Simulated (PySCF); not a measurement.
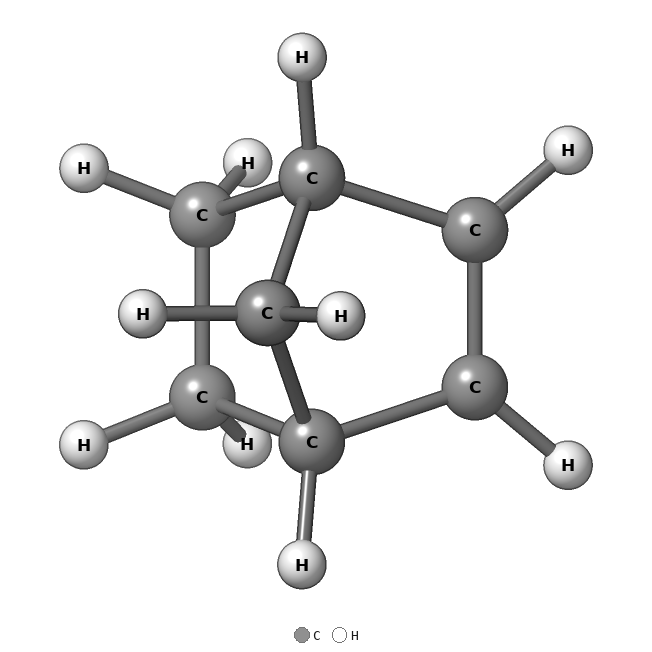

The picture shows a molecular structure as a ball-and-stick model.

The geometry was computed by an optimisation with GFN2-xTB. No frequency run is at hand to confirm it as a minimum.

What does the picture show?

Formula C7H10. Its SMILES string is `C1=C[C@H]2CC[C@@H]1C2`. Independent rings (smallest set): 2 of 5 members. Among its groups: alkene. The point group is Cs. Coordination, clear cases only: 2 C trigonal planar; 4 C tetrahedral.

More results for the same structure follow; atom numbers are the same in all pictures, views and colours differ.

Shape

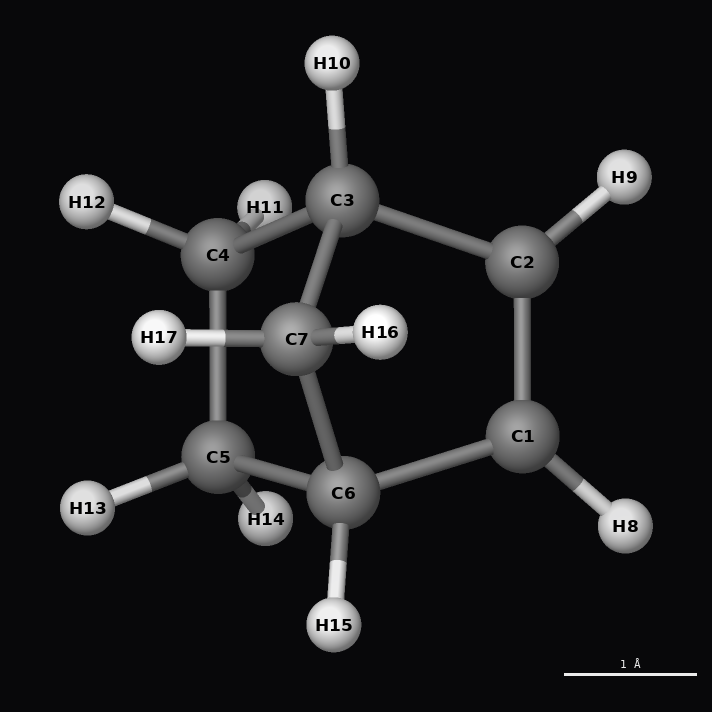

Atoms carry their numbers in the input. No frequency run is at hand to confirm it as a minimum.

Give the bond lengths. Leave out bonds to hydrogen.

```
 bond  length (Å)   order
C1–C2       1.326  double
C1–C6       1.507  single
C2–C3       1.507  single
C3–C4       1.547  single
C3–C7       1.532  single
C4–C5       1.540  single
C5–C6       1.547  single
C6–C7       1.532  single
```

Electronic properties

No frequency run is at hand to confirm it as a minimum. Level of theory: PBE0/pcSseg-1, gas phase (PySCF 2.14.0).

**What is the dipole moment?**

0.31 D.

**Estimate the LUMO energy (Kohn–Sham orbital).**

0.52 eV.

**Give the HOMO energy (Kohn–Sham orbital) at this level.**

−6.88 eV.

NMR shielding

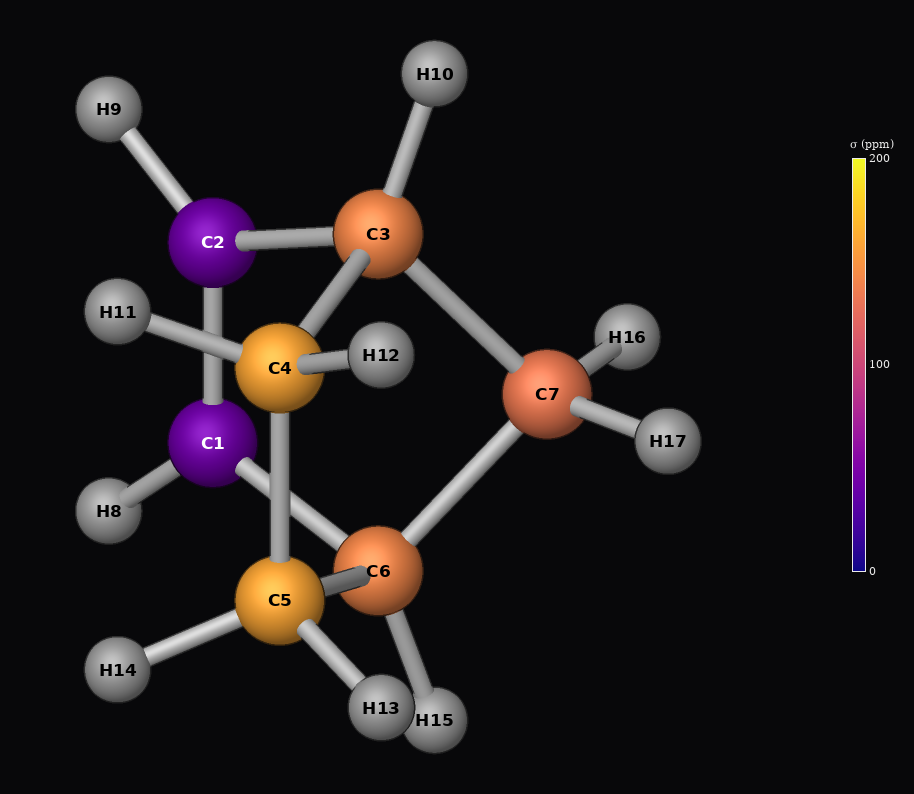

Atoms are coloured by their isotropic NMR shieldings (C only, the others grey). No frequency run is at hand to confirm it as a minimum. Properties computed with GIAO PBE0/pcSseg-1 NMR shielding, non-relativistic, gas phase (PySCF 2.14.0).

**Which C atom is the most shielded (lowest chemical shift)?**

C4, C5 (159.7 to 159.8 ppm).

**Which C atom is the least shielded (highest chemical shift)?**

C1, C2 (42.5 ppm).

**How wide is the range of C shifts?**

117.3 ppm.

Give the isotropic NMR shieldings of the C atoms atom by atom.

```json
{"atom": "C1", "σ (ppm)": "42.5"}
{"atom": "C2", "σ (ppm)": "42.5"}
{"atom": "C3", "σ (ppm)": "142.0"}
{"atom": "C4", "σ (ppm)": "159.7"}
{"atom": "C5", "σ (ppm)": "159.8"}
{"atom": "C6", "σ (ppm)": "141.9"}
{"atom": "C7", "σ (ppm)": "134.2"}
```

Ring current

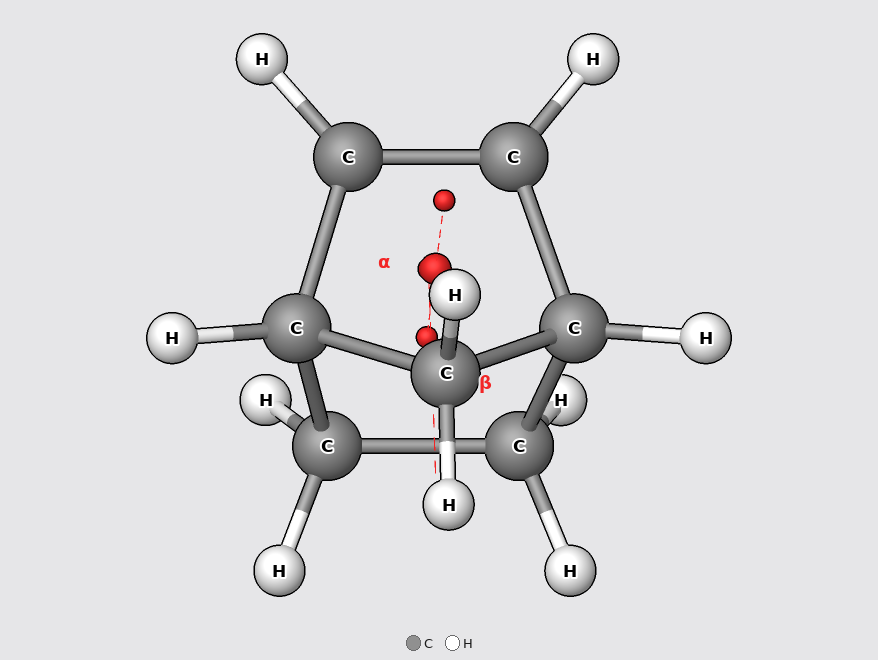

The small points mark where nucleus-independent chemical shifts (NICS) were computed: at the centre of each lettered ring and 1 Å above and below it. No frequency run is at hand to confirm it as a minimum. Properties computed with GIAO PBE0/pcSseg-1 NMR shielding, non-relativistic, gas phase (PySCF 2.14.0).

Give NICS(0), NICS(1) and the out-of-plane component NICS(1)zz for each ring (means of the two sides).

| ring | members | NICS(0) | NICS(1) | NICS(1)zz |
| --- | --- | --- | --- | --- |
| α | C5 | −6.8 | −7.8 | −9.9 |
| β | C5 | −8.7 | −6.8 | −11.1 |

Values in ppm.

Charges

The questions are on Mulliken charges. No frequency run is at hand to confirm it as a minimum. Method: PBE0/pcSseg-1, gas phase (PySCF 2.14.0).

**Which atom carries the highest charge (most positive or least negative)?**

H11, H12, H13, H14, H16 (0.12 e).

**And the lowest?**

C3, C6 (−0.31 e).

Give the Mulliken charges atom by atom.

| atom | value (e) |
| --- | --- |
| C1 | −0.05 |
| C2 | −0.05 |
| C3 | −0.31 |
| C4 | −0.14 |
| C5 | −0.14 |
| C6 | −0.31 |
| C7 | −0.06 |
| H8 | 0.08 |
| H9 | 0.08 |
| H10 | 0.09 |
| H11 | 0.12 |
| H12 | 0.12 |
| H13 | 0.12 |
| H14 | 0.12 |
| H15 | 0.09 |
| H16 | 0.12 |
| H17 | 0.11 |

Mulliken values depend strongly on the basis set and can even reverse the polarity of a bond.

Run time: the PBE0/pcSseg-1 NMR shielding run behind this (17 atoms in its input) took 20 s of wall time on one thread (processor not recorded).
